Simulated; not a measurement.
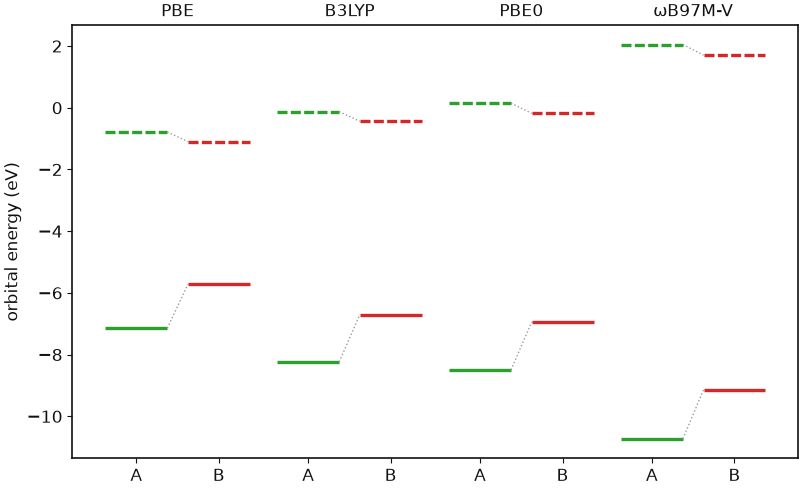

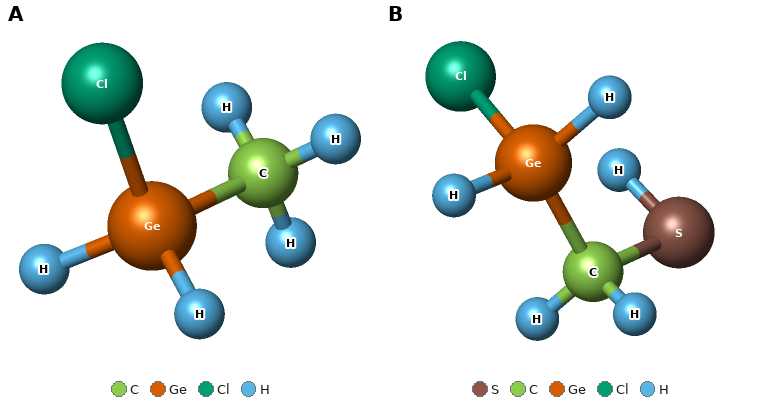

One change: A, CH₅ClGe (SMILES [CH3][GeH2][Cl]), becomes B, CH₅ClGeS (SMILES S[CH2][GeH2][Cl]). H on C is replaced by SH. HOMO (solid) and LUMO (dashed) computed in def2-TZVPP at PBE0-D4/def2-TZVP geometries, both minima by their frequencies, gas phase. Empty levels above zero depend strongly on the basis.

Q: What does the change do to HOMO and LUMO?

A: PBE: the HOMO rises by 1.42 eV, the LUMO falls by 0.31 eV, and the separation goes from 6.36 to 4.62 eV. B3LYP: the HOMO rises by 1.53 eV, the LUMO falls by 0.31 eV, and the separation goes from 8.11 to 6.27 eV. PBE0: the HOMO rises by 1.56 eV, the LUMO falls by 0.33 eV, and the separation goes from 8.65 to 6.76 eV. ωB97M-V: the HOMO rises by 1.59 eV, the LUMO falls by 0.35 eV, and the separation goes from 12.78 to 10.84 eV.

Q: Do the functionals agree on the effect?

A: They agree on the direction for both levels; the HOMO shift lies between 1.42 and 1.59 eV and the LUMO shift between −0.35 and −0.31 eV, while the separations themselves differ by up to 6.4 eV between functionals.

Known limits of this run: one conformer of each flexible molecule.
